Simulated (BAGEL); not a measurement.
# [PH4]+ (phosphonium): levels of theory compared

Aim: a comparison of 6 runs (HF/def2-SVP, PBE exchange/3-21G, B3LYP/6-31G*, B3LYP/6-31G**, RI-MP2/ANO-RCC-MB, MRCI(8,8)/6-31G*) of [PH4]+ (phosphonium). 

The calculation is run with BAGEL 1.2.2.

5 further runs of the same task are left out: 5 set aside as unsound or not needed.

**1. The structure to begin with**

[PH4]+ has 5 atoms, charge +1, and is taken as a singlet. SMILES: `[PH4+]`. Geometry: relaxed at GFN2-xTB.

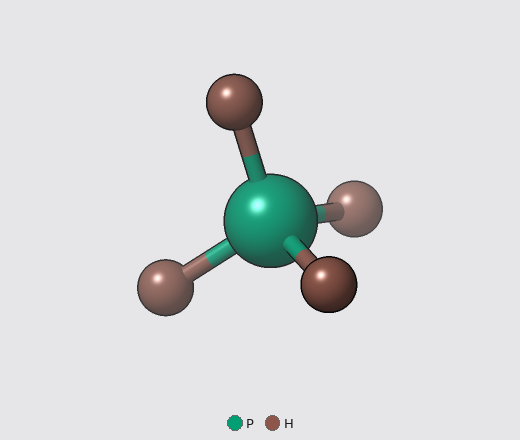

The structure, seen from a chosen angle (phosphorus teal, hydrogen brown).

**2. A single-point energy at HF/def2-SVP (run 1)**

calc.json

```json
{ "bagel" : [

{
  "title" : "molecule",
  "basis" : "svp",
  "df_basis" : "qzvpp-jkfit",
  "geometry" : [
    { "atom" : "P", "xyz" : [    -0.00003779,     0.00000000,     0.00009449 ] },
    { "atom" : "H", "xyz" : [     2.56522763,    -0.11589690,     0.39769286 ] },
    { "atom" : "H", "xyz" : [    -1.16656573,    -1.92005623,     1.30581965 ] },
    { "atom" : "H", "xyz" : [    -0.49484368,    -0.25275087,    -2.53854469 ] },
    { "atom" : "H", "xyz" : [    -0.90376152,     2.28872290,     0.83493769 ] }
  ]
},

{ "title" : "hf", "charge" : 1, "df" : "false" },

{ "title" : "print", "file" : "orbitals.molden", "orbitals" : "true" }

]}
```

Launch:

```bash
BAGEL_NUM_THREADS=1 BAGEL calc.json > calc.out
```

What it wrote:

```text
* using 1 threads per process

  ===============================================================
  ===============================================================

  *** Geometry ***

  { "atom" : "P", "xyz" : [     -0.000038,      0.000000,      0.000094 ] },
  { "atom" : "H", "xyz" : [      2.565228,     -0.115897,      0.397693 ] },
  { "atom" : "H", "xyz" : [     -1.166566,     -1.920056,      1.305820 ] },
  { "atom" : "H", "xyz" : [     -0.494844,     -0.252751,     -2.538545 ] },
  { "atom" : "H", "xyz" : [     -0.903762,      2.288723,      0.834938 ] },

  Number of auxiliary basis functions:      200

  Since a DF basis is specified, we compute 2- and 3-index integrals:
    o Being stored without compression. Storage requirement is 0.002 GB

  Number of basis functions:       38
  Number of electrons      :       19

    * METHOD: MOLECULE                             0.02

  *** RHF ***

  === Nuclear Repulsion ===
    24.5037951483

      * DIIS with orbital gradients will be used.

  === RHF iteration (svp) ===
      0       -340.46921735          0.03481492           0.02
      1       -342.58114880          0.02801357           0.02
      2       -342.66608253          0.01013899           0.02
      3       -342.67893891          0.00162351           0.02
      4       -342.67936336          0.00017616           0.02
      5       -342.67936832          0.00004286           0.02
      6       -342.67936855          0.00000379           0.02
      7       -342.67936856          0.00000081           0.02
      8       -342.67936856          0.00000021           0.02
      9       -342.67936856          0.00000003           0.02
     10       -342.67936856          0.00000000           0.02
    * SCF iteration converged.

    * Permanent dipole moment:
           (    0.000035,     0.000021,     0.000002) a.u.

    * METHOD: HF                                   0.25

    * METHOD: PRINT                                0.00

  ===============================================================
```

Wall time 0.56 s (1 thread of Intel Xeon 6975P-C (Granite Rapids), shared host); peak memory 0.078 GiB.

**3. A single-point energy at PBE exchange/3-21G (density fitting with svp-jkfit) (run 2)**

job.json

```json
{ "bagel" : [

{
  "title" : "molecule",
  "basis" : "3-21g",
  "df_basis" : "svp-jkfit",
  "angstrom" : true,
  "cartesian" : true,
  "geometry" : [
    { "atom" : "P", "xyz" : [      -0.000020,       0.000000,       0.000050 ] },
    { "atom" : "H", "xyz" : [       1.357460,      -0.061330,       0.210450 ] },
    { "atom" : "H", "xyz" : [      -0.617320,      -1.016050,       0.691010 ] },
    { "atom" : "H", "xyz" : [      -0.261860,      -0.133750,      -1.343340 ] },
    { "atom" : "H", "xyz" : [      -0.478250,       1.211140,       0.441830 ] }
  ]
},

{
  "title" : "ks",
  "xc_func" : "pbex",
  "charge" : 1,
  "thresh" : 1.0e-7,
  "dma" : 1
},

{
  "title" : "print",
  "file" : "orbitals.molden",
  "orbitals" : true
}

]}
```

Launch:

```bash
BAGEL_NUM_THREADS=1 BAGEL job.json > job.out
```

What it wrote:

```text
* using 1 threads per process

  ===============================================================
  ===============================================================

  Cartesian basis functions are used
  *** Geometry ***

  { "atom" : "P", "xyz" : [     -0.000038,      0.000000,      0.000094 ] },
  { "atom" : "H", "xyz" : [      2.565228,     -0.115897,      0.397693 ] },
  { "atom" : "H", "xyz" : [     -1.166566,     -1.920056,      1.305820 ] },
  { "atom" : "H", "xyz" : [     -0.494844,     -0.252751,     -2.538545 ] },
  { "atom" : "H", "xyz" : [     -0.903762,      2.288723,      0.834938 ] },

  Number of auxiliary basis functions:      235

  Since a DF basis is specified, we compute 2- and 3-index integrals:
    o Being stored without compression. Storage requirement is 0.001 GB

  Number of basis functions:       21
  Number of electrons      :       19

    * METHOD: MOLECULE                             0.02

  *** Kohn-Sham DFT ***

    * Removing 6223 points whose weight is below 1.00e-10
    * Grid points: 68307

  === Nuclear Repulsion ===
    24.5037951433

       - DIIS with orbital gradients will be used.

  === KS iteration (pbex / 3-21g) ===
      0       -335.79566387          0.12847090           0.03
      1       -339.04326502          0.14208497           0.03
      2       -339.62182357          0.12173897           0.03
      3       -340.84931409          0.00539542           0.03
      4       -340.85054410          0.00098188           0.03
      5       -340.85061890          0.00017831           0.03
      6       -340.85062088          0.00003262           0.03
      7       -340.85062095          0.00000028           0.03
      8       -340.85062095          0.00000010           0.03
    * SCF iteration converged.

    * Permanent dipole moment:
           (    0.000014,     0.000009,     0.000010) a.u.

    * METHOD: KS                                   0.36

    * METHOD: PRINT                                0.00

  ===============================================================
```

Run time: 0.66 s. Hardware: 1 thread of Intel Xeon 6975P-C (Granite Rapids), shared host; peak memory 0.11 GiB.

Run 3 isn't shown in full; the table further down has it.

**4. A single-point energy at B3LYP/6-31G(d,p) (density fitting with qzvpp-jkfit, spherical functions) (run 4)**

dft.json

```json
{ "bagel": [

{
  "title": "molecule",
  "basis": "6-31gss.json",
  "df_basis": "qzvpp-jkfit",
  "geometry": [
    { "atom": "P", "xyz": [ -0.00003779,  0.00000000,  0.00009449 ] },
    { "atom": "H", "xyz": [  2.56522763, -0.11589690,  0.39769286 ] },
    { "atom": "H", "xyz": [ -1.16656573, -1.92005623,  1.30581965 ] },
    { "atom": "H", "xyz": [ -0.49484368, -0.25275087, -2.53854469 ] },
    { "atom": "H", "xyz": [ -0.90376152,  2.28872290,  0.83493769 ] }
  ]
},
{ "title": "ks", "xc_func": "b3lyp", "charge": 1 },
{ "title": "print", "file": "orbitals.molden", "orbitals": "true" }

]}
```

The basis set 6-31G** is read from a file made from the Basis Set Exchange's data (not shown).

Launch:

```bash
BAGEL_NUM_THREADS=1 BAGEL dft.json > dft.out
```

What it wrote:

```text
* using 1 threads per process

  ===============================================================
  ===============================================================

  *** Geometry ***

  { "atom" : "P", "xyz" : [     -0.000038,      0.000000,      0.000094 ] },
  { "atom" : "H", "xyz" : [      2.565228,     -0.115897,      0.397693 ] },
  { "atom" : "H", "xyz" : [     -1.166566,     -1.920056,      1.305820 ] },
  { "atom" : "H", "xyz" : [     -0.494844,     -0.252751,     -2.538545 ] },
  { "atom" : "H", "xyz" : [     -0.903762,      2.288723,      0.834938 ] },

  Number of auxiliary basis functions:      200

  Since a DF basis is specified, we compute 2- and 3-index integrals:
    o Being stored without compression. Storage requirement is 0.002 GB

  Number of basis functions:       38
  Number of electrons      :       19

    * METHOD: MOLECULE                             0.02

  *** Kohn-Sham DFT ***

    * Removing 6223 points whose weight is below 1.00e-10
    * Grid points: 68307

  === Nuclear Repulsion ===
    24.5037951483

       - DIIS with orbital gradients will be used.

  === KS iteration (b3lyp / 6-31gss.json) ===
      0       -338.51819106          0.08204773           0.06
      1       -342.10624587          0.09152245           0.05
      2       -342.91724353          0.04825232           0.05
      3       -343.44572635          0.00473683           0.05
      4       -343.45014151          0.00009172           0.05
      5       -343.45014363          0.00002986           0.05
      6       -343.45014380          0.00000213           0.05
      7       -343.45014380          0.00000020           0.05
      8       -343.45014380          0.00000002           0.05
      9       -343.45014380          0.00000000           0.05
    * SCF iteration converged.

    * Permanent dipole moment:
           (    0.000026,     0.000014,     0.000005) a.u.

    * METHOD: KS                                   0.63

    * METHOD: PRINT                                0.00

  ===============================================================
```

Wall time 0.94 s (1 thread of Intel Xeon 6975P-C (Granite Rapids), shared host); peak memory 0.14 GiB.

Run 5 isn't shown in full; the table further down has it.

**5. The energy at MRCI(8,8)/6-31G(d) (density fitting with svp-jkfit, spherical functions) (run 6)**

input.json

```json
{ "bagel" : [

{
  "title" : "molecule",
  "basis" : "6-31gs.json",
  "df_basis" : "svp-jkfit",
  "angstrom" : true,
  "geometry" : [
    { "atom" : "P", "xyz" : [      -0.000020,       0.000000,       0.000050 ] },
    { "atom" : "H", "xyz" : [       1.357460,      -0.061330,       0.210450 ] },
    { "atom" : "H", "xyz" : [      -0.617320,      -1.016050,       0.691010 ] },
    { "atom" : "H", "xyz" : [      -0.261860,      -0.133750,      -1.343340 ] },
    { "atom" : "H", "xyz" : [      -0.478250,       1.211140,       0.441830 ] }
  ]
},

{ "title" : "hf", "charge" : 1 },

{ "title" : "casscf", "nstate" : 1, "nact" : 8, "nclosed" : 5, "charge" : 1, "maxiter" : 200, "fci_algorithm" : "hz", "natocc" : true },

{ "title" : "print", "file" : "orbitals.molden", "orbitals" : true },

{ "title" : "smith", "method" : "mrci", "ncore" : 5 }

]}
```

The basis set 6-31G* is read from a file made from the Basis Set Exchange's data (not shown).

Launch:

```bash
BAGEL_NUM_THREADS=1 BAGEL input.json > input.out
```

What it wrote:

```text
* using 1 threads per process

  ===============================================================
  ===============================================================

  *** Geometry ***

  { "atom" : "P", "xyz" : [     -0.000038,      0.000000,      0.000094 ] },
  { "atom" : "H", "xyz" : [      2.565228,     -0.115897,      0.397693 ] },
  { "atom" : "H", "xyz" : [     -1.166566,     -1.920056,      1.305820 ] },
  { "atom" : "H", "xyz" : [     -0.494844,     -0.252751,     -2.538545 ] },
  { "atom" : "H", "xyz" : [     -0.903762,      2.288723,      0.834938 ] },

  Number of auxiliary basis functions:      200

  Since a DF basis is specified, we compute 2- and 3-index integrals:
    o Being stored without compression. Storage requirement is 0.001 GB

[... 18 lines left out ...]
    * SCF iteration converged.
[... 1 line left out ...]
    * Permanent dipole moment:
[... 22 lines left out ...]
    * Second-order optimization converged. *
[... 11 lines left out ...]
     * ci vector, state   0, <S^2> = 0.0000
[... 5 lines left out ...]
    * METHOD: CASSCF                               1.03

    * METHOD: PRINT                                0.00

  === SMITH program ===

    * freezing 5 orbitals
    * XMS rotation is only appropriate for CASPT2, and will not be used with mrci

    * Approximate memory requirement for SMITH calulation per MPI process:
      o Storage requirement for T-amplitude, lambda, and residual is 0.00 GB
      o Storage requirement for MO integrals is 0.00 GB
    * Calculating and saving rdm4

    * Zeroth order energy : state  0       -7.3072285673

      ---- iteration ----

        0   0  -342.88039684     0.01405479     16.76
        1   0  -342.88264350     0.00265776     16.50
        2   0  -342.88276828     0.00071237     16.35
[... 4 lines of this table left out ...]
        7   0  -342.88277814     0.00000088     16.21

      -------------------

        0   0  -342.88459768     0.00000000      0.00

    * METHOD: SMITH                              133.11

  ===============================================================
```

Run time: 2.2 min. Hardware: 1 thread of Intel Xeon 6975P-C (Granite Rapids), shared host; peak memory 0.58 GiB.

**6. The series**

| run | level | integral approximation | Cartesian functions | energy (Eh) | HOMO energy (eV) | LUMO energy (eV) | HOMO–LUMO gap (eV) | wall time |
| --- | --- | --- | --- | --- | --- | --- | --- | --- |
| 1 | HF/def2-SVP | none | no | -342.679369 | -22.98 | -1.57 | 21.41 | 0.56 s |
| 2 | PBE exchange/3-21G (density fitting with svp-jkfit) | svp-jkfit | yes | -340.850621 | -17.23 | -5.40 | 11.82 | 0.66 s |
| 3 | B3LYP/6-31G* (density fitting with qzvpp-jkfit, spherical functions) | qzvpp-jkfit | no | -343.443179 | -19.19 | -5.93 | 13.27 | 0.76 s |
| 4 | B3LYP/6-31G** (density fitting with qzvpp-jkfit, spherical functions) | qzvpp-jkfit | no | -343.450144 | -19.14 | -5.95 | 13.18 | 0.94 s |
| 5 | RI-MP2/ANO-RCC-MB (DKH2, density fitting with tzvpp-jkfit, cc-pvtz-ri for correlation) | tzvpp-jkfit | no | -343.436833 | – | – | – | 0.82 s |
| 6 | MRCI(8,8)/6-31G* (density fitting with svp-jkfit, spherical functions) | svp-jkfit | no | -342.882778 | – | – | – | 2.2 min |

**7. Outcome**

```
           quantity          value
run 6: total energy  -342.88278 Eh
```

Over runs 1, 2, 3, 4 the HOMO–LUMO gap runs from 11.82 eV (PBE exchange/3-21G) to 21.41 eV (HF/def2-SVP). The two ends differ in method and basis. Totals of different functionals can't be ranked against each other. Some runs of one species differ in core potentials or relativity; totals across that change don't compare. In run 5 the basis is minimal, so the values are rough. All runs together took 2.3 min, the longest 2.2 min.
